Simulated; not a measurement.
# C2H3Al2F: what the fields show

```xyz
8

C     0.5434   -0.4522    0.2606
C     1.6907   -0.6336    0.6274
Al   -1.3008   -0.0538   -0.3739
Al    1.0960    2.1044   -0.6615
F    -0.6761    1.6666   -0.9310
H    -2.3289    0.2331    0.7912
H     2.6878   -0.8144    0.9558
H    -1.6942   -0.8065   -1.7065
```

Geometry: B3LYP-D3(BJ)/6-311G**.

Method: isolated molecule in a Gaussian basis; Kohn-Sham density functional theory, functional PBE0.

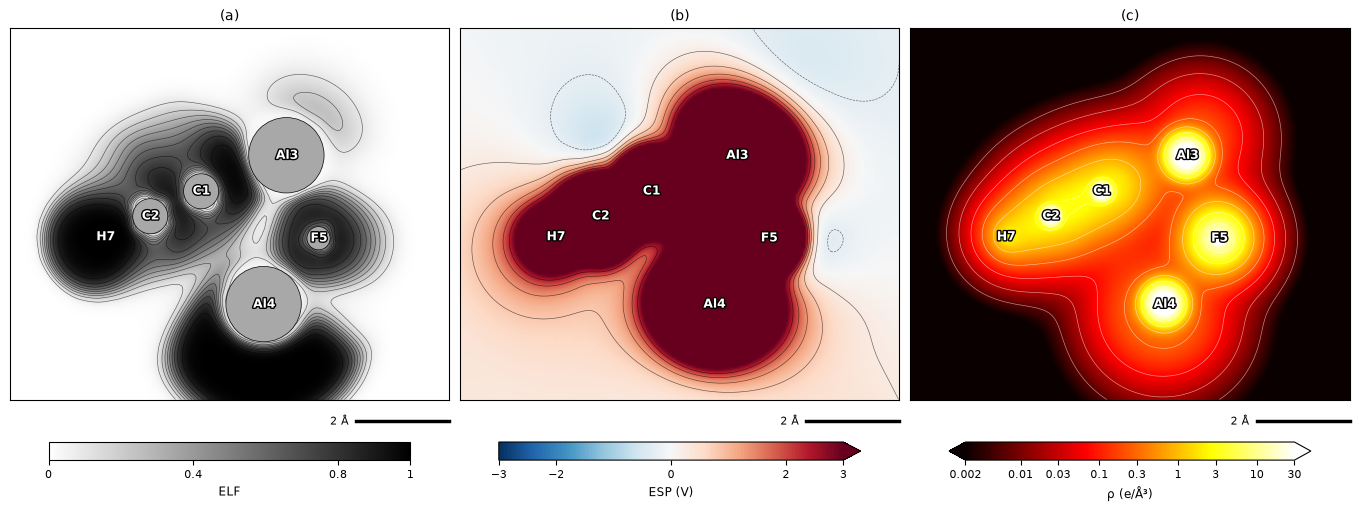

Figure 1. (a) ELF; (b) electrostatic potential; (c) electron density on the plane of atoms C1, Al3 and F5. Grey discs cover the atomic cores in the ELF map.

### Interpret the plot.

- Atoms in the plane: C, Al, F and H.
- C–C (1.22 Å): ρ at the midpoint is about 2.8 e/Å³; the ELF peaks at about 0.85 between the atoms: a short, multiple covalent bond.
- Al–F (1.85 Å): ρ at the midpoint is about 0.54 e/Å³; the ELF peaks at about 0.85 in the valence shell of F, 0.5 Å from its nucleus, and is about 0.30 at the midpoint.
- C–Al (1.99 Å): the density is about 0.63 e/Å³ at the midpoint; the ELF peaks at about 0.95 between the atoms; a polar covalent bond.
- C–H (1.07 Å): ρ at the midpoint is about 2.1 e/Å³; the ELF climbs to about 1 towards the hydrogen, as it does in any bond to H: a covalent bond by its length.
- Al–F (1.91 Å): ρ is about 0.44 e/Å³ halfway; the ELF peaks at about 0.85 in the valence shell of F, 0.5 Å from its nucleus, and is about 0.35 at the midpoint.
- The ELF also peaks beside F5, away from the bonds: lone-pair regions.
- In this plane, outside the dense part of the molecule, the potential is most negative (−0.6 V) near C1.

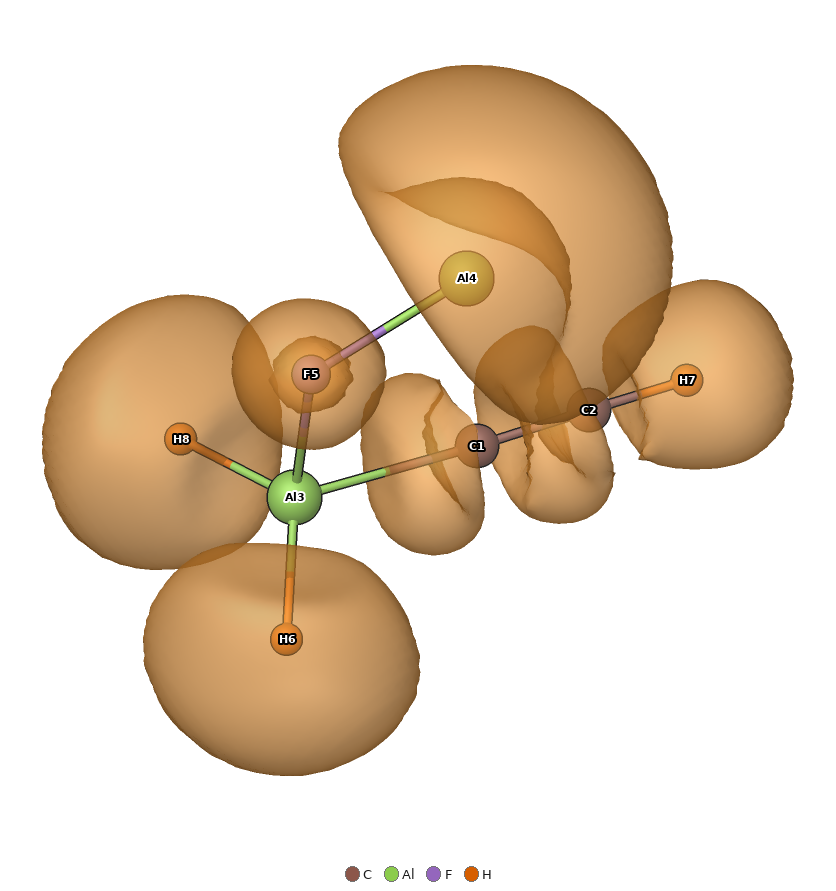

Figure 2. Isosurface of the electron localisation function at 0.75 (orange), seen at an oblique angle. Core shells and regions of very low density are left out.

### Identify the bonds, lone pairs and shells in this picture.

At this value the surface marks out one region between bonded C–C atoms (shared pairs), three regions around hydrogen nuclei, one lobe of the valence shell of C pointing towards Al (polar bonds), one lobe on Al, pointing away from the bonds (lone pairs) and one region wrapped around F (its valence shell).

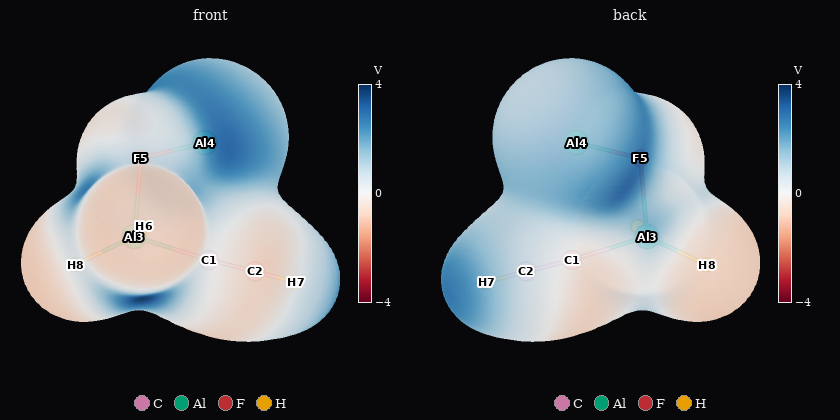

Figure 3. The electrostatic potential painted on the density surface at 0.004 e/bohr³, seen from the front and from behind; the colour scale runs from red (negative) to blue (positive).

### Describe the electrostatic potential map.

The most negative region (about −0.8 V) lies over C1, H6 and H8, the most positive (about +3.2 V) over Al3 and Al4.

### How polar is the molecule by this calculation?

Its dipole moment is 3.55 D.

Time and hardware: the run behind this (8 atoms in its input) needed 25 s (wall time) on 2 threads of AMD EPYC (Zen 3). Launch command: `dft run input.yaml --threads 2 --pin off --max-ram 4350MiB --events-out events.jsonl --progress --plain --runs-dir runs`. The host was shared, so the time is rough. The program was a development build.
